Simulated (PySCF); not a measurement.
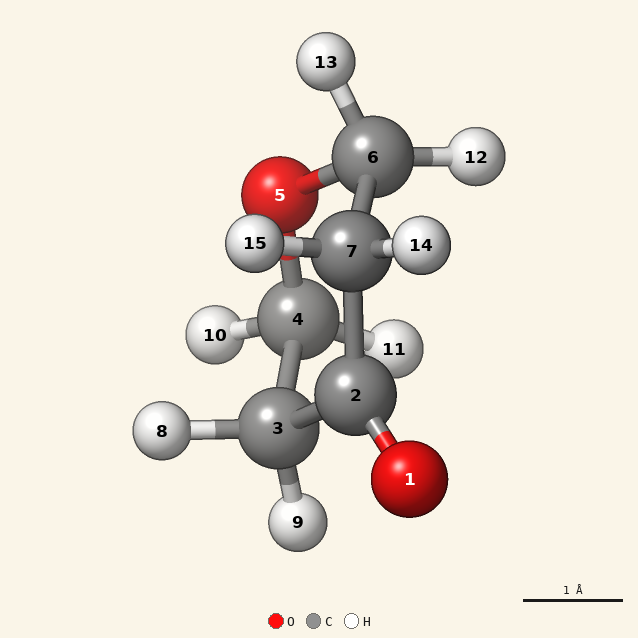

The atoms are numbered. Geometry: a frame of a GFN2-xTB molecular-dynamics simulation, not a minimum.

Give the bond lengths.

| bond | length (Å) | order |
| --- | --- | --- |
| O1–C2 | 1.186 | double |
| C2–C3 | 1.575 | single |
| C2–C7 | 1.513 | single |
| C3–C4 | 1.585 | single |
| C3–H8 | 1.179 | single |
| C3–H9 | 1.097 | single |
| C4–O5 | 1.421 | single |
| C4–H10 | 1.102 | single |
| C4–H11 | 1.129 | single |
| O5–C6 | 1.478 | single |
| C6–C7 | 1.508 | single |
| C6–H12 | 1.107 | single |
| C6–H13 | 1.084 | single |
| C7–H14 | 1.075 | single |
| C7–H15 | 1.135 | single |

Time and hardware: the PBE0/pcSseg-1 NMR shielding run behind this (15 atoms in its input) took 49 s (wall time) on one thread (processor not recorded).
